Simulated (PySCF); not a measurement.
# C₅H₆F₂: NMR shifts and electronic excitations at several levels of theory

Aim: compute the NMR shifts and electronic excitations of C₅H₆F₂ (`C=C=CC(C)(F)F`) at several levels, and see how far they spread and what each costs.

Computed with PySCF 2.14.0, with density-fitted response routines of our own, on a single molecule in the gas phase. Atoms are numbered from 0 throughout.

### 1 Starting geometry

13 atoms, charge 0, multiplicity 1; geometry from: GFN2-xTB. The atoms were then displaced at random by about 0.01 Å, so the start is not that level's minimum.

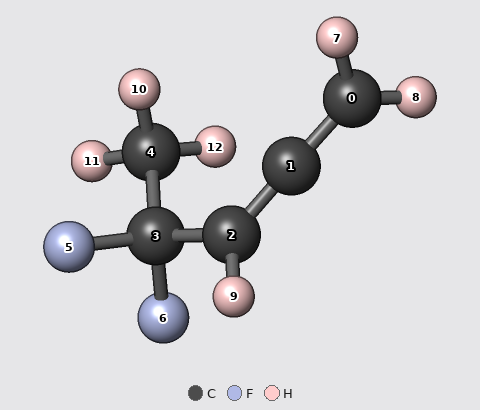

The starting geometry (carbon dark grey, fluorine light blue, hydrogen pink), atoms numbered.

### 2 Optimising the geometry at PBE0-D3(BJ)/def2-SVP

The job: settings as JSON, then the geometry in Å.

```
{"job": {"xc": "PBE0", "basis": "def2-SVP", "d3": "d3bj", "grid": 1, "shake": 0.01, "kind": "geom"}, "charge": 0, "multiplicity": 1}
C      2.042880    -0.309000    -1.259450
C      1.271010    -0.453760    -0.224580
C      0.506240    -0.616420     0.814450
C     -0.834690    -0.061340     0.947520
C     -1.380810     0.697700    -0.262820
F     -0.934180     0.740850     2.063480
F     -1.719960    -1.095510     1.237280
H      2.706120     0.562930    -1.357360
H      2.015720    -0.979940    -2.062110
H      0.867650    -1.170150     1.695600
H     -0.733920     1.547920    -0.433550
H     -2.379680     1.060940    -0.041290
H     -1.420560     0.058900    -1.127500
```

Launch:

```bash
$ OMP_NUM_THREADS=1 python probes_run.py task.json out
```

This one command runs all jobs of the session in turn.

Standard output:

```text
step   0  E = -393.05709669  max force = 0.053814
step   1  E = -393.06188810  max force = 0.013889
step   2  E = -393.06247854  max force = 0.003513
step   3  E = -393.06257009  max force = 0.001012
step   4  E = -393.06261629  max force = 0.001566
step   5  E = -393.06265044  max force = 0.001480
step   6  E = -393.06267397  max force = 0.001536
step   7  E = -393.06268848  max force = 0.000820
step   8  E = -393.06269342  max force = 0.000569
step   9  E = -393.06269347  max force = 0.000526
step  10  E = -393.06269574  max force = 0.000457
step  11  E = -393.06269799  max force = 0.000340
optimisation converged
```

It took 73 s on 1 thread of Arm Neoverse V1, shared host; peak memory 0.5 GiB.

Along the way:

```
step  energy from step 0 (eV)  largest force component (eV/Å)
   0                   0.0000                          2.7672
   1                  -0.1304                          0.7142
   2                  -0.1464                          0.1806
   3                  -0.1489                          0.0520
   4                  -0.1502                          0.0805
   5                  -0.1511                          0.0761
   6                  -0.1518                          0.0790
   7                  -0.1522                          0.0422
   8                  -0.1523                          0.0293
   9                  -0.1523                          0.0270
  10                  -0.1524                          0.0235
  11                  -0.1524                          0.0175
```

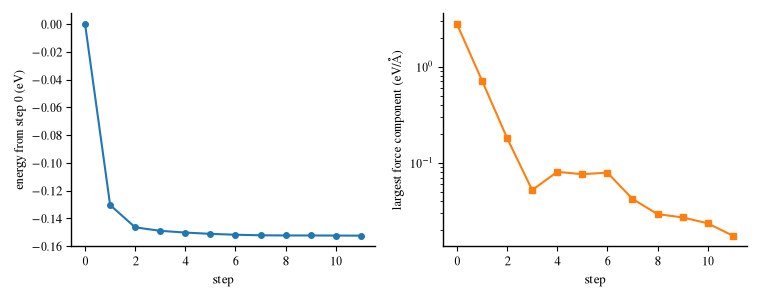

Energy and largest force along the relaxation.

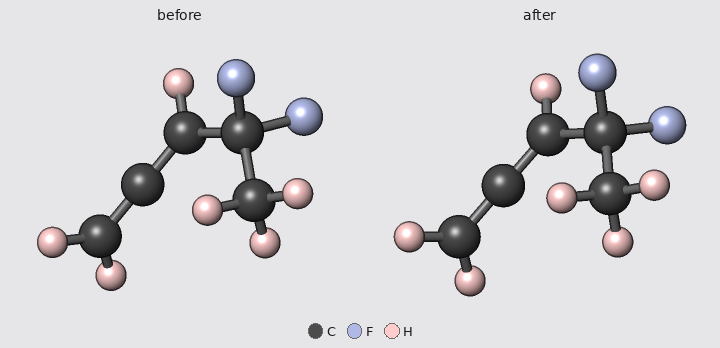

Before and after, at one scale.

Close pairs (by a distance rule), those that changed most:

```csv
bond,before (Å),after (Å),change (Å)
C0–H8,1.046,1.095,+0.049
C2–C3,1.457,1.504,+0.047
C3–F6,1.392,1.365,-0.027
C3–C4,1.529,1.504,-0.025
C4–H12,1.076,1.097,+0.022
C4–H10,1.082,1.097,+0.015
C3–F5,1.378,1.365,-0.013
C4–H11,1.086,1.098,+0.012
```

The final coordinates are the input of the step that follows.

```csv
at the end point,value
"rotational constants (GHz, main isotopes)","4.850, 1.623, 1.583"
dipole moment (D),2.52
```

### 3 Shielding tensors: PBE0/6-31G*

The job: settings as JSON, then the geometry in Å.

```
{"job": {"kind": "nmr", "xc": "PBE0", "basis": "6-31G*", "pop": true}, "charge": 0, "multiplicity": 1}
C      2.045641    -0.289325    -1.293572
C      1.262302    -0.509056    -0.271602
C      0.473138    -0.728914     0.748369
C     -0.888271    -0.114836     0.926311
C     -1.348278     0.828739    -0.150976
F     -0.900984     0.533546     2.126863
F     -1.792073    -1.130080     1.049984
H      2.774024     0.528391    -1.283162
H      1.999038    -0.919176    -2.188113
H      0.781542    -1.401339     1.557667
H     -0.670736     1.689396    -0.216419
H     -2.357948     1.177189     0.103638
H     -1.373751     0.316752    -1.121234
```

With the program's defaults for keys left out, this is: GIAO PBE0/6-31G* NMR shielding, non-relativistic, gas phase.

Standard output:

```text
coarse grid: 11328 points
cycle   1  E = -393.2629754871  dE =  8.878e-01  |g| = 7.490e-01  |ddm| = 3.503e+00
cycle   2  E = -393.1919598805  dE =  7.102e-02  |g| = 1.024e+00  |ddm| = 1.188e+00
cycle   3  E = -393.3651835960  dE = -1.732e-01  |g| = 9.636e-02  |ddm| = 7.302e-01
cycle   4  E = -393.3672923194  dE = -2.109e-03  |g| = 3.314e-02  |ddm| = 1.251e-01
cycle   5  E = -393.3675276483  dE = -2.353e-04  |g| = 1.534e-02  |ddm| = 4.125e-02
cycle   6  E = -393.3675901728  dE = -6.252e-05  |g| = 2.127e-03  |ddm| = 1.564e-02
cycle   7  E = -393.3675912750  dE = -1.102e-06  |g| = 5.400e-04  |ddm| = 2.363e-03
final grid: 111480 points
cycle   8  E = -393.3371595932  dE = -2.727e-05  |g| = 8.570e-03  |ddm| = 2.181e-02
cycle   9  E = -393.3371502068  dE =  9.386e-06  |g| = 1.153e-02  |ddm| = 1.630e-02
cycle  10  E = -393.3371757958  dE = -2.559e-05  |g| = 1.061e-03  |ddm| = 9.048e-03
cycle  11  E = -393.3371760299  dE = -2.341e-07  |g| = 2.524e-04  |ddm| = 9.698e-04
cycle  12  E = -393.3371760424  dE = -1.250e-08  |g| = 1.291e-04  |ddm| = 3.349e-04
cycle  13  E = -393.3371760468  dE = -4.432e-09  |g| = 1.998e-05  |ddm| = 1.347e-04
cycle  14  E = -393.3371760469  dE = -8.777e-11  |g| = 6.370e-06  |ddm| = 2.232e-05
converged SCF energy = -393.3371760469

GIAO shielding tensors (ppm)
atom      isotropic    diamagn.    paramagn.     s11        s22        s33       span
  0 C      117.586     271.324    -153.739     34.919    137.292    180.546    145.627
  1 C       -6.507     243.920    -250.427    -23.898    -16.399     20.777     44.675
  2 C      104.391     268.168    -163.777     35.847    122.772    154.554    118.706
  3 C       77.664     239.845    -162.181     64.739     72.333     95.921     31.182
  4 C      171.079     254.497     -83.418    157.585    164.169    191.483     33.898
  5 F      301.562     471.944    -170.382    210.377    337.445    356.862    146.485
  6 F      300.889     471.938    -171.049    210.478    336.075    356.115    145.638
  7 H       27.117      31.230      -4.113     25.523     25.705     30.121      4.598
  8 H       27.110      31.218      -4.107     25.521     25.702     30.107      4.586
  9 H       26.536      28.543      -2.007     24.405     26.454     28.750      4.345
 10 H       30.544      31.573      -1.030     27.249     29.171     35.211      7.962
 11 H       30.442      29.264       1.178     27.258     28.846     35.223      7.966
 12 H       30.509      31.649      -1.140     27.085     29.322     35.119      8.034
```

Wall time 9.3 s (1 thread of Arm Neoverse V1, shared host); peak memory 0.63 GiB.

The references, computed at this level on geometries of the same kind, shield at (ppm): 1H TMS 31.96, 13C TMS 194.1, 19F CFCl3 198.9. Their shielding less the atom's gives the shift. The references are single molecules in the gas phase, so shifts against H2O, NH3, PH3, H3PO4 or CFCl3 are not on the usual liquid scales and can be off by tens of ppm. Atoms listed in one row are averaged.

```
        atoms                                              environment  σ (ppm)  δ (ppm)
           C1                              central carbon of an allene     -6.5    200.6
           C3       allylic fully substituted sp3 carbon bonded to 2 F     77.7    116.5
           C2                terminal carbon of a cumulated C=C=C unit    104.4     89.7
           C0                terminal carbon of a cumulated C=C=C unit    117.6     76.6
           C4                                            methyl carbon    171.1     23.1
           H9  hydrogen on a terminal carbon of a cumulated C=C=C unit    26.54     5.43
       H7, H8  hydrogen on a terminal carbon of a cumulated C=C=C unit    27.11     4.85
H10, H11, H12                              hydrogen on a methyl carbon    30.50     1.46
       F5, F6                                  fluorine of a CF2 group    301.2   -102.3
```

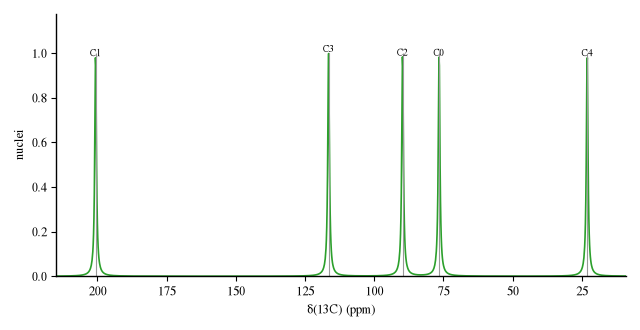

13C lines at the computed shifts, without couplings. Lines are broadened to a width of 0.71 ppm (Lorentzian).

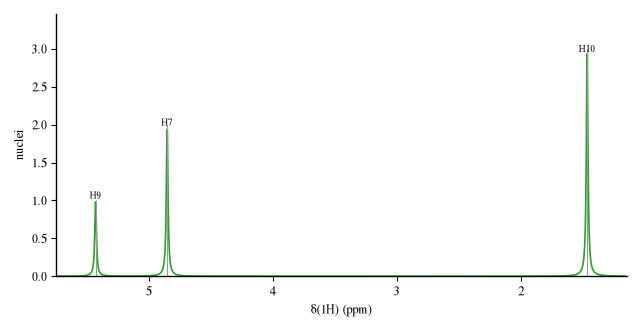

1H lines at the computed shifts, without couplings. Lines are broadened to a width of 0.02 ppm (Lorentzian).

Charges from the same density, by scheme (e):

```csv
atoms,Mulliken,IAO,Hirshfeld,ESP fit
C0,-0.57,-0.35,-0.10,-0.61
C1,0.32,0.04,0.00,0.27
C2,-0.41,-0.23,-0.08,-0.48
C3,0.72,0.58,0.19,0.66
C4,-0.60,-0.45,-0.12,-0.63
"F5, F6",-0.34,-0.30,-0.11,-0.23
```

Mulliken charges:

C0 -0.57; C1 0.32; C2 -0.41; C3 0.72; C4 -0.60; F5 -0.34; F6 -0.34; H7 0.21; H8 0.21; H9 0.21; H10 0.20; H11 0.20; H12 0.20

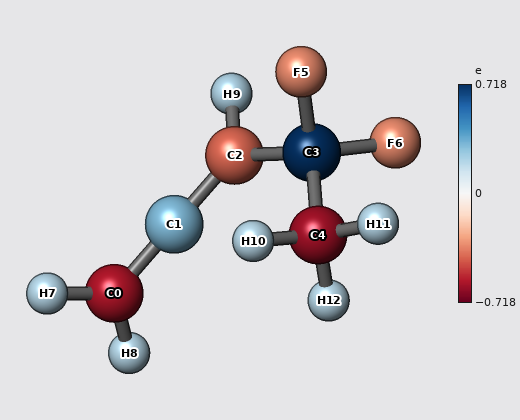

Mulliken charges, as colours on the atoms.

Mayer bond orders: C0–C1 1.96, C1–C2 1.86, C2–C3 0.97, C3–C4 1.01, C3–F5 0.89, C3–F6 0.89.

### 4 NMR shieldings: PBE0/6-311+G(2d,p)

Settings changed since step 3:

```diff
@@ -1,2 +1,2 @@
-{"job": {"kind": "nmr", "xc": "PBE0", "basis": "6-31G*", "pop": true}, "charge": 0, "multiplicity": 1}
+{"job": {"kind": "nmr", "xc": "PBE0", "basis": "6-311+G(2d,p)", "pop": true}, "charge": 0, "multiplicity": 1}
 C      2.045641    -0.289325    -1.293572
```

With the program's defaults for keys left out, this is: GIAO PBE0/6-311+G(2d,p) NMR shielding, non-relativistic, gas phase.

Standard output:

```text
coarse grid: 11328 points
cycle   1  E = -393.3680118083  dE =  8.912e-01  |g| = 7.349e-01  |ddm| = 6.522e+00
cycle   2  E = -393.2923695855  dE =  7.564e-02  |g| = 1.051e+00  |ddm| = 6.117e+00
cycle   3  E = -393.4616350951  dE = -1.693e-01  |g| = 9.790e-02  |ddm| = 2.109e+00
cycle   4  E = -393.4634918299  dE = -1.857e-03  |g| = 3.969e-02  |ddm| = 5.186e-01
cycle   5  E = -393.4638234688  dE = -3.316e-04  |g| = 1.570e-02  |ddm| = 1.110e-01
cycle   6  E = -393.4638842778  dE = -6.081e-05  |g| = 2.781e-03  |ddm| = 2.361e-02
cycle   7  E = -393.4638861593  dE = -1.881e-06  |g| = 6.093e-04  |ddm| = 8.144e-03
final grid: 111480 points
cycle   8  E = -393.4704780485  dE = -6.034e-05  |g| = 6.634e-03  |ddm| = 2.589e-01
cycle   9  E = -393.4704743792  dE =  3.669e-06  |g| = 8.202e-03  |ddm| = 4.064e-02
cycle  10  E = -393.4704880475  dE = -1.367e-05  |g| = 1.204e-03  |ddm| = 1.508e-02
cycle  11  E = -393.4704882624  dE = -2.149e-07  |g| = 3.064e-04  |ddm| = 2.772e-03
cycle  12  E = -393.4704882780  dE = -1.557e-08  |g| = 1.190e-04  |ddm| = 6.759e-04
cycle  13  E = -393.4704882815  dE = -3.457e-09  |g| = 3.039e-05  |ddm| = 2.174e-04
cycle  14  E = -393.4704882817  dE = -2.174e-10  |g| = 6.993e-06  |ddm| = 8.198e-05
converged SCF energy = -393.4704882817

GIAO shielding tensors (ppm)
atom      isotropic    diamagn.    paramagn.     s11        s22        s33       span
  0 C      105.169     246.500    -141.331     14.289    129.077    172.143    157.855
  1 C      -32.538     236.883    -269.421    -55.255    -44.485      2.126     57.381
  2 C       90.200     259.340    -169.140     13.280    113.832    143.488    130.208
  3 C       64.997     275.058    -210.061     50.853     59.922     84.216     33.362
  4 C      163.943     250.808     -86.865    149.736    156.556    185.537     35.801
  5 F      275.099     452.958    -177.860    173.074    324.534    327.687    154.613
  6 F      274.419     452.518    -178.098    173.051    322.568    327.639    154.588
  7 H       26.371      29.484      -3.113     24.695     24.897     29.520      4.825
  8 H       26.363      29.498      -3.134     24.695     24.891     29.504      4.809
  9 H       25.791      32.011      -6.219     23.704     25.504     28.167      4.463
 10 H       29.991      31.260      -1.268     26.653     28.474     34.847      8.195
 11 H       29.909      29.892       0.017     26.742     28.232     34.753      8.011
 12 H       29.951      31.158      -1.207     26.501     28.612     34.738      8.237
```

Run time: 30 s. Hardware: 1 thread of Arm Neoverse V1, shared host; peak memory 1.1 GiB.

Key values: δ C1 219.0, C3 121.4, C2 96.2, C0 81.3, H9 5.72, H7 5.14 ppm (means over like atoms).

### 5 Nuclear shieldings: PBE0/def2-SVP

Settings changed since step 4:

```diff
@@ -1,2 +1,2 @@
-{"job": {"kind": "nmr", "xc": "PBE0", "basis": "6-311+G(2d,p)", "pop": true}, "charge": 0, "multiplicity": 1}
+{"job": {"kind": "nmr", "xc": "PBE0", "basis": "def2-SVP", "pop": true}, "charge": 0, "multiplicity": 1}
 C      2.045641    -0.289325    -1.293572
```

Method: GIAO PBE0/def2-SVP NMR shielding, non-relativistic, gas phase.

Standard output:

```text
coarse grid: 11328 points
cycle   1  E = -392.8983991785  dE =  8.349e-01  |g| = 7.324e-01  |ddm| = 3.841e+00
cycle   2  E = -392.8248961878  dE =  7.350e-02  |g| = 1.011e+00  |ddm| = 1.315e+00
cycle   3  E = -392.9960202142  dE = -1.711e-01  |g| = 9.034e-02  |ddm| = 7.775e-01
cycle   4  E = -392.9977587409  dE = -1.739e-03  |g| = 3.669e-02  |ddm| = 1.214e-01
cycle   5  E = -392.9980702560  dE = -3.115e-04  |g| = 1.459e-02  |ddm| = 4.436e-02
cycle   6  E = -392.9981264756  dE = -5.622e-05  |g| = 2.254e-03  |ddm| = 1.548e-02
cycle   7  E = -392.9981277342  dE = -1.259e-06  |g| = 5.340e-04  |ddm| = 2.652e-03
final grid: 111480 points
cycle   8  E = -393.0544178333  dE = -2.638e-05  |g| = 7.438e-03  |ddm| = 2.552e-02
cycle   9  E = -393.0544113588  dE =  6.475e-06  |g| = 9.760e-03  |ddm| = 1.468e-02
cycle  10  E = -393.0544305019  dE = -1.914e-05  |g| = 9.987e-04  |ddm| = 8.048e-03
cycle  11  E = -393.0544307016  dE = -1.997e-07  |g| = 2.126e-04  |ddm| = 9.788e-04
cycle  12  E = -393.0544307099  dE = -8.318e-09  |g| = 1.173e-04  |ddm| = 3.026e-04
cycle  13  E = -393.0544307136  dE = -3.722e-09  |g| = 1.713e-05  |ddm| = 1.253e-04
cycle  14  E = -393.0544307137  dE = -6.366e-11  |g| = 5.745e-06  |ddm| = 2.310e-05
converged SCF energy = -393.0544307137

GIAO shielding tensors (ppm)
atom      isotropic    diamagn.    paramagn.     s11        s22        s33       span
  0 C      115.252     265.099    -149.847     28.475    135.631    181.651    153.176
  1 C      -14.877     249.224    -264.101    -32.295    -25.331     12.995     45.290
  2 C      101.641     264.268    -162.627     29.221    120.669    155.035    125.814
  3 C       73.936     247.588    -173.651     60.190     67.393     94.226     34.036
  4 C      171.826     250.611     -78.785    158.854    165.566    191.057     32.204
  5 F      302.196     469.317    -167.121    209.375    333.433    363.779    154.403
  6 F      301.612     469.328    -167.717    209.482    332.597    362.755    153.273
  7 H       26.363      31.495      -5.132     24.684     24.852     29.552      4.868
  8 H       26.355      31.489      -5.134     24.682     24.849     29.535      4.853
  9 H       25.815      30.296      -4.480     23.521     25.700     28.224      4.703
 10 H       29.946      31.880      -1.934     26.541     28.325     34.971      8.430
 11 H       29.816      28.020       1.797     26.510     27.991     34.947      8.437
 12 H       29.907      31.994      -2.087     26.388     28.469     34.864      8.476
```

Run time: 12 s. Hardware: 1 thread of Arm Neoverse V1, shared host; peak memory 0.68 GiB.

This run: δ C1 208.6, C3 119.8, C2 92.1, C0 78.5, H9 5.53, H7 4.98 ppm (means over like atoms).

### 6 Nuclear shieldings: PBE0/def2-TZVP

Settings changed since step 5:

```diff
@@ -1,2 +1,2 @@
-{"job": {"kind": "nmr", "xc": "PBE0", "basis": "def2-SVP", "pop": true}, "charge": 0, "multiplicity": 1}
+{"job": {"kind": "nmr", "xc": "PBE0", "basis": "def2-TZVP", "pop": true}, "charge": 0, "multiplicity": 1}
 C      2.045641    -0.289325    -1.293572
```

Level: GIAO PBE0/def2-TZVP NMR shielding, non-relativistic, gas phase.

Standard output:

```text
coarse grid: 11328 points
cycle   1  E = -393.4133550527  dE =  8.800e-01  |g| = 7.463e-01  |ddm| = 3.045e+00
cycle   2  E = -393.3378881537  dE =  7.547e-02  |g| = 1.059e+00  |ddm| = 1.061e+00
cycle   3  E = -393.5083067301  dE = -1.704e-01  |g| = 9.979e-02  |ddm| = 6.260e-01
cycle   4  E = -393.5102098505  dE = -1.903e-03  |g| = 4.214e-02  |ddm| = 1.073e-01
cycle   5  E = -393.5105905137  dE = -3.807e-04  |g| = 1.611e-02  |ddm| = 3.604e-02
cycle   6  E = -393.5106545910  dE = -6.408e-05  |g| = 2.667e-03  |ddm| = 1.244e-02
cycle   7  E = -393.5106562970  dE = -1.706e-06  |g| = 6.367e-04  |ddm| = 2.588e-03
final grid: 111480 points
cycle   8  E = -393.5073263487  dE = -7.920e-05  |g| = 6.927e-03  |ddm| = 8.207e-02
cycle   9  E = -393.5073223885  dE =  3.960e-06  |g| = 8.464e-03  |ddm| = 1.114e-02
cycle  10  E = -393.5073367373  dE = -1.435e-05  |g| = 1.263e-03  |ddm| = 5.771e-03
cycle  11  E = -393.5073369679  dE = -2.306e-07  |g| = 3.290e-04  |ddm| = 1.060e-03
cycle  12  E = -393.5073369862  dE = -1.832e-08  |g| = 1.280e-04  |ddm| = 2.718e-04
cycle  13  E = -393.5073369902  dE = -4.018e-09  |g| = 3.106e-05  |ddm| = 1.127e-04
cycle  14  E = -393.5073369905  dE = -2.303e-10  |g| = 6.999e-06  |ddm| = 2.870e-05
converged SCF energy = -393.5073369905

GIAO shielding tensors (ppm)
atom      isotropic    diamagn.    paramagn.     s11        s22        s33       span
  0 C      105.078     257.338    -152.261     13.524    129.412    172.297    158.773
  1 C      -33.851     264.140    -297.991    -56.719    -45.656      0.821     57.540
  2 C       89.915     257.574    -167.659     12.150    114.090    143.504    131.354
  3 C       62.021     240.531    -178.510     47.614     56.300     82.149     34.535
  4 C      163.604     250.683     -87.079    149.887    155.941    184.985     35.098
  5 F      275.561     467.455    -191.894    173.060    324.511    329.112    156.052
  6 F      274.897     467.455    -192.558    173.106    322.762    328.822    155.716
  7 H       26.343      30.035      -3.692     24.637     24.859     29.534      4.897
  8 H       26.337      30.033      -3.696     24.636     24.856     29.518      4.882
  9 H       25.799      30.007      -4.208     23.815     25.438     28.143      4.328
 10 H       29.959      31.715      -1.757     26.613     28.490     34.773      8.160
 11 H       29.903      29.780       0.123     26.788     28.223     34.697      7.908
 12 H       29.914      31.777      -1.862     26.455     28.626     34.661      8.206
```

Run time: 39 s. Hardware: 1 thread of Arm Neoverse V1, shared host; peak memory 0.98 GiB.

This run: δ C1 220.5, C3 124.6, C2 96.7, C0 81.6, H9 5.68, H7 5.14 ppm (means over like atoms).

### 7 Shielding tensors: PBE0/cc-pVDZ

Settings changed since step 6:

```diff
@@ -1,2 +1,2 @@
-{"job": {"kind": "nmr", "xc": "PBE0", "basis": "def2-TZVP", "pop": true}, "charge": 0, "multiplicity": 1}
+{"job": {"kind": "nmr", "xc": "PBE0", "basis": "cc-pVDZ", "pop": true}, "charge": 0, "multiplicity": 1}
 C      2.045641    -0.289325    -1.293572
```

Level: GIAO PBE0/cc-pVDZ NMR shielding, non-relativistic, gas phase.

Standard output:

```text
coarse grid: 11328 points
cycle   1  E = -393.2593294802  dE =  9.241e-01  |g| = 7.357e-01  |ddm| = 6.754e+00
cycle   2  E = -393.1855543664  dE =  7.378e-02  |g| = 1.017e+00  |ddm| = 2.346e+00
cycle   3  E = -393.3569911456  dE = -1.714e-01  |g| = 9.454e-02  |ddm| = 1.335e+00
cycle   4  E = -393.3589551828  dE = -1.964e-03  |g| = 3.574e-02  |ddm| = 2.022e-01
cycle   5  E = -393.3592446007  dE = -2.894e-04  |g| = 1.490e-02  |ddm| = 6.899e-02
cycle   6  E = -393.3593034348  dE = -5.883e-05  |g| = 2.270e-03  |ddm| = 2.552e-02
cycle   7  E = -393.3593047045  dE = -1.270e-06  |g| = 5.744e-04  |ddm| = 4.300e-03
final grid: 111480 points
cycle   8  E = -393.3682630976  dE = -2.841e-05  |g| = 8.111e-03  |ddm| = 5.755e-02
cycle   9  E = -393.3682549804  dE =  8.117e-06  |g| = 1.075e-02  |ddm| = 2.815e-02
cycle  10  E = -393.3682783120  dE = -2.333e-05  |g| = 1.145e-03  |ddm| = 1.504e-02
cycle  11  E = -393.3682785746  dE = -2.626e-07  |g| = 2.577e-04  |ddm| = 2.054e-03
cycle  12  E = -393.3682785875  dE = -1.291e-08  |g| = 1.321e-04  |ddm| = 5.463e-04
cycle  13  E = -393.3682785922  dE = -4.643e-09  |g| = 1.875e-05  |ddm| = 2.081e-04
cycle  14  E = -393.3682785922  dE = -7.628e-11  |g| = 6.708e-06  |ddm| = 4.138e-05
converged SCF energy = -393.3682785922

GIAO shielding tensors (ppm)
atom      isotropic    diamagn.    paramagn.     s11        s22        s33       span
  0 C      118.295     269.195    -150.899     30.557    139.398    184.932    154.375
  1 C      -11.179     251.811    -262.990    -29.936    -20.749     17.146     47.082
  2 C      103.438     264.420    -160.981     31.051    123.223    156.041    124.990
  3 C       76.995     248.538    -171.543     63.463     71.214     96.307     32.844
  4 C      173.435     250.901     -77.466    159.556    166.418    194.332     34.776
  5 F      298.669     472.058    -173.389    205.638    335.939    354.430    148.792
  6 F      298.023     472.047    -174.024    205.914    334.438    353.717    147.804
  7 H       26.281      31.136      -4.854     24.642     24.778     29.424      4.782
  8 H       26.275      31.126      -4.851     24.643     24.771     29.410      4.767
  9 H       25.863      30.311      -4.449     23.757     25.624     28.208      4.451
 10 H       29.915      32.182      -2.267     26.497     28.404     34.844      8.348
 11 H       29.809      28.292       1.517     26.659     27.923     34.844      8.185
 12 H       29.874      32.296      -2.422     26.338     28.547     34.737      8.400
```

Wall time 13 s (1 thread of Arm Neoverse V1, shared host); peak memory 0.71 GiB.

In short: δ C1 207.9, C3 119.8, C2 93.3, C0 78.5, H9 5.43, H7 5.01 ppm (means over like atoms).

(Continued in part 2 of 2.)
